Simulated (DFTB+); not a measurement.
**Run report: C$_{3}$H$_{4}$OS, energy and gradient calculation**

- system: C$_{3}$H$_{4}$OS
- method: DFTB3, U-SCC, dispersion D3(BJ) (DFTB+ 25.1)

The geometry comes from this level: GFN2-xTB.

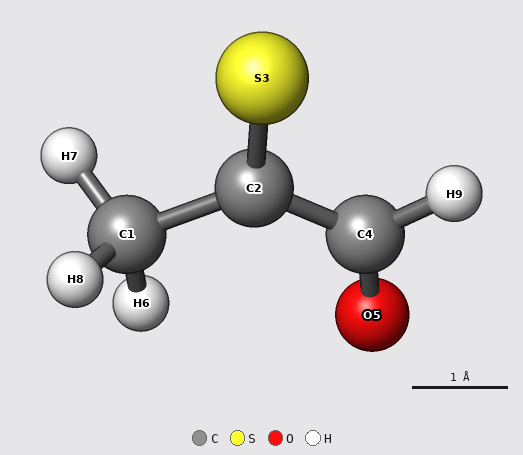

**Figure 1.** The input geometry (ball-and-stick view, seen at a tilt; atoms are numbered from 1 in the order of the input).

### Input file (dftb_in.hsd)
```
Geometry = GenFormat {
  <<< "geo.gen"
}

Hamiltonian = DFTB {
  SCC = Yes
  SlaterKosterFiles = Type2FileNames {
    Prefix = "slakos/"
    Separator = ""
    Suffix = ".spl"
    LowerCaseTypeName = Yes
  }
  MaxAngularMomentum = {
    C = "p"
    S = "d"
    O = "p"
    H = "s"
  }
  ThirdOrderFull = Yes
  HubbardDerivs = {
    C = -0.1492
    S = -0.11
    O = -0.1575
    H = -0.1857
  }
  HCorrection = Damping {
    Exponent = 4.0
  }
  SCCTolerance = 1e-08
  MaxSCCIterations = 300
  Filling = Fermi {
    Temperature [Kelvin] = 300
  }
  SpinPolarisation = Colinear {
    UnpairedElectrons = 0
  }
  SpinConstants = {
    ShellResolvedSpin = No
    C = -0.023
    S = -0.016
    O = -0.028
    H = -0.072
  }
  Dispersion = DftD3 {
    Damping = BeckeJohnson {
      a1 = 0.5719
      a2 = 3.6017
    }
    s6 = 1.0
    s8 = 0.5883
  }
}

Analysis = {
  PrintForces = Yes
}

Options = {
  WriteResultsTag = Yes
}

ParserOptions = {
  ParserVersion = 14
}
```

### File geo.gen
```
9 C
C S O H
   1  1     -0.285190     -1.069910     -0.340620
   2  1      0.503780      0.166300     -0.024920
   3  2      2.178480      0.178970     -0.299610
   4  1     -0.135300      1.296210      0.493520
   5  3     -1.353900      1.413890      0.740170
   6  4     -1.331640     -0.891470     -0.092670
   7  4      0.083070     -1.923820      0.234980
   8  4     -0.202570     -1.324060     -1.401060
   9  4      0.543260      2.153890      0.690210
```

Hardware: 1 thread of AMD EPYC (Zen 3), 192 GiB of memory available, shared host.

Command:
```bash
dftb+ > output.log
```

### What the program printed
```
|  DFTB+ development version (commit: a23bfb2)

Reading input file 'dftb_in.hsd'
Parser version: 14

--------------------------------------------------------------------------------
Reading SK-files:
./slakos/cc.spl
./slakos/cs.spl
./slakos/co.spl
./slakos/ch.spl
./slakos/ss.spl
./slakos/so.spl
./slakos/sh.spl
./slakos/oo.spl
./slakos/oh.spl
./slakos/hh.spl
Done.

Processed input in HSD format written to 'dftb_pin.hsd'

Starting initialization...
--------------------------------------------------------------------------------
OpenMP threads:              1
Chosen random seed:          1135145525
Current stacksize:           unlimited
Mode:                        Static calculation
Self consistent charges:     Yes
SCC-tolerance:                 0.100000E-07
Max. scc iterations:                    300
Shell resolved Hubbard:      No
Spin polarisation:           Yes
Nr. of up electrons:            14.000000
Nr. of down electrons:          14.000000
Periodic boundaries:         No
Electronic solver:           Relatively robust
Mixer:                       Broyden mixer
Mixing parameter:                  0.200000
Nr. of chrg. vec. in memory:            300
Max. SCC-cycles:                        300
Electronic temperature:              0.950045E-03 H      0.258520E-01 eV
Initial charges:             Set automatically (system chrg:   0.000E+00)
Included shells:             C:  s, p
                             S:  s, p, d
                             O:  s, p
                             H:  s
s-dftd3 library version:     1.0.0
-> damping function:         rational damping
Spin coupling constants:     C   1(s)-1(s):  -0.230000E-01
                             C   1(s)-2(p):  -0.230000E-01
                             C   2(p)-1(s):  -0.230000E-01
                             C   2(p)-2(p):  -0.230000E-01
                             S   1(s)-1(s):  -0.160000E-01
                             S   1(s)-2(p):  -0.160000E-01
                             S   1(s)-3(d):  -0.160000E-01
                             S   2(p)-1(s):  -0.160000E-01
                             S   2(p)-2(p):  -0.160000E-01
                             S   2(p)-3(d):  -0.160000E-01
                             S   3(d)-1(s):  -0.160000E-01
                             S   3(d)-2(p):  -0.160000E-01
                             S   3(d)-3(d):  -0.160000E-01
                             O   1(s)-1(s):  -0.280000E-01
                             O   1(s)-2(p):  -0.280000E-01
                             O   2(p)-1(s):  -0.280000E-01
                             O   2(p)-2(p):  -0.280000E-01
                             H   1(s)-1(s):  -0.720000E-01
Full 3rd order correction    Yes
Damped SCC                   Yes
Damped species(s):           H
Extra options:
                             Mulliken analysis
                             Force calculation
Force type                   original

--------------------------------------------------------------------------------

***  Geometry step: 0

 iSCC Total electronic   Diff electronic      SCC error
    1   -0.12575414E+02    0.00000000E+00    0.47507563E+00
    2   -0.12470048E+02   -0.12575414E+02    0.46075797E+00
    3   -0.12600839E+02    0.10536644E+00    0.22609761E+00
    4   -0.12628528E+02   -0.13079106E+00    0.51162209E-01
    5   -0.12629388E+02   -0.27689070E-01    0.10928094E-01
    6   -0.12629421E+02   -0.85994384E-03    0.19362930E-02
    7   -0.12629423E+02   -0.33359772E-04    0.58676391E-03
    8   -0.12629423E+02   -0.12669062E-05    0.13300155E-03
    9   -0.12629423E+02   -0.27117022E-07    0.98957889E-04
   10   -0.12629423E+02    0.35853986E-10    0.46600707E-05
   11   -0.12629423E+02   -0.52627112E-08    0.17119590E-05
   12   -0.12629423E+02   -0.12251533E-10    0.42715172E-06
   13   -0.12629423E+02   -0.10782486E-11    0.36067568E-07
   14   -0.12629423E+02   -0.28421709E-13    0.98349747E-08

Total Energy:                      -12.3707061802 H         -336.6240 eV
Extrapolated to 0K:                -12.3707061802 H         -336.6240 eV
Total Mermin free energy:          -12.3707061802 H         -336.6240 eV
Force related energy:              -12.3707061802 H         -336.6240 eV

--------------------------------------------------------------------------------
--------------------------------------------------------------------------------
SCC                                    +       0.03 ( 83.8%)       0.04 ( 89.1%)
--------------------------------------------------------------------------------
Missing                                +       0.01 ( 16.2%)       0.00 ( 10.9%)
Total                                  =       0.03 (100.0%)       0.05 (100.0%)
--------------------------------------------------------------------------------
```

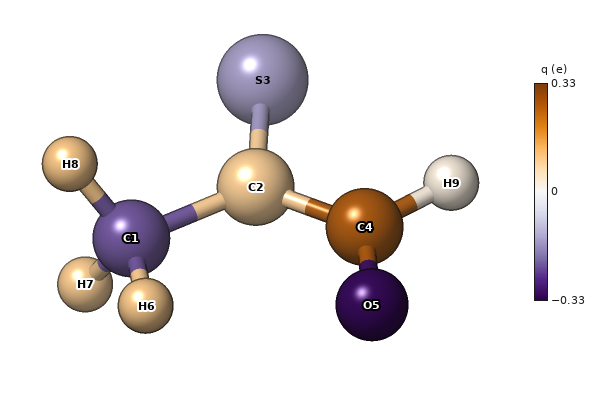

**Figure 2.** Mulliken charges, as the colour of each atom (ball-and-stick view, seen at a tilt; atoms are numbered from 1 in the order of the input). By element: C −0.23 to +0.27, S −0.16, O −0.31 and H +0.03 to +0.11 e.

### Summary

- outcome: converged
- total energy: −12.370706 hartree
- dispersion energy: −0.007741 hartree
- basis functions: 29
- largest force: 4.994 eV/Å
- HOMO: −6.28 eV
- LUMO: −5.14 eV
- dipole moment: 1.18 D
- peak memory: 0.067 GiB

### Notes

The record of the run, not the program, notes: third-order terms on a second-order parameter set.

Timing: the DFTB+ run behind this (9 atoms in its input) took 0.16 s of wall time on one thread of AMD EPYC 7R43 (Zen 3). The machine was shared, so the time is rough.
